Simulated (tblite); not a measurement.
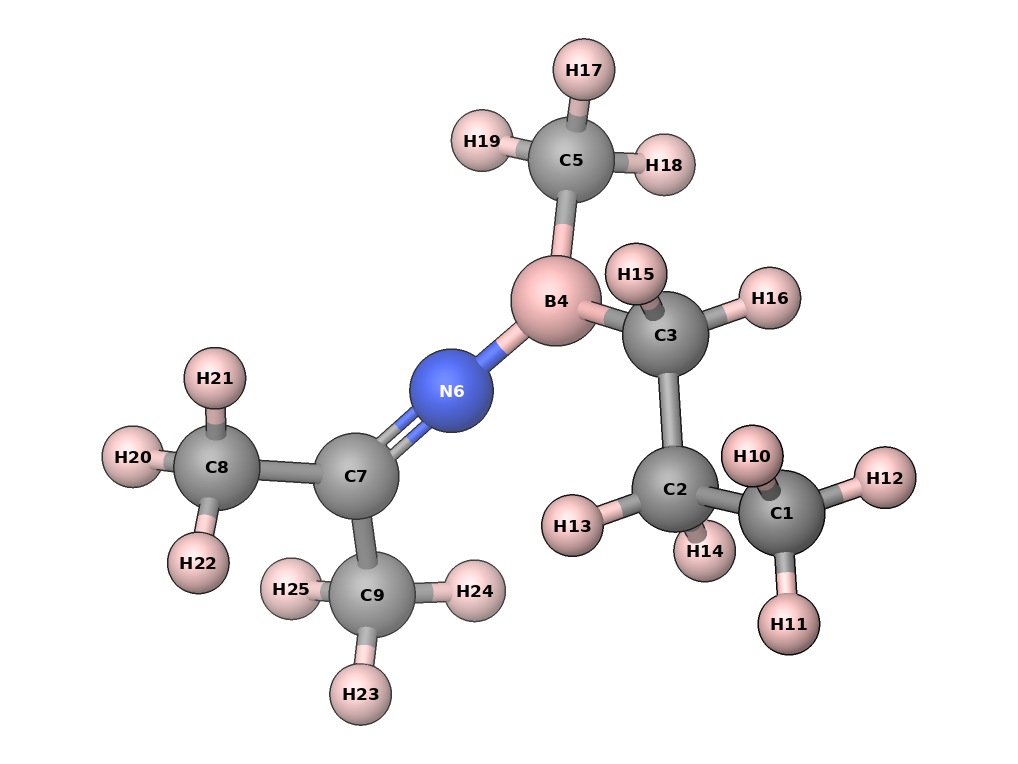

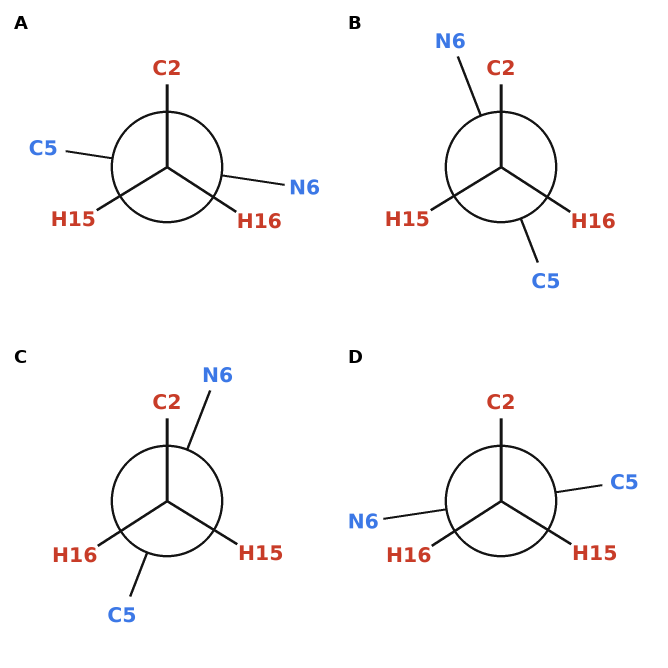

Atoms fade into the background with distance from the viewer. Bonds that would overlap in a projection are set slightly apart. The geometry was computed by an optimisation with GFN2-xTB. A GFN2-xTB frequency run at this geometry shows a minimum.

Question: Which Newman projection shows the view along C3–B4, with C3 in front?

Answer: C. The torsion angle C2–C3–B4–N6 is 21°, synperiplanar.

Time and hardware: the GFN2-xTB harmonic vibrations run behind this (25 atoms in its input) took 1.8 s (wall time) on one thread of Arm Neoverse N1, with a peak memory of 0.18 GiB. The host was shared with other jobs.
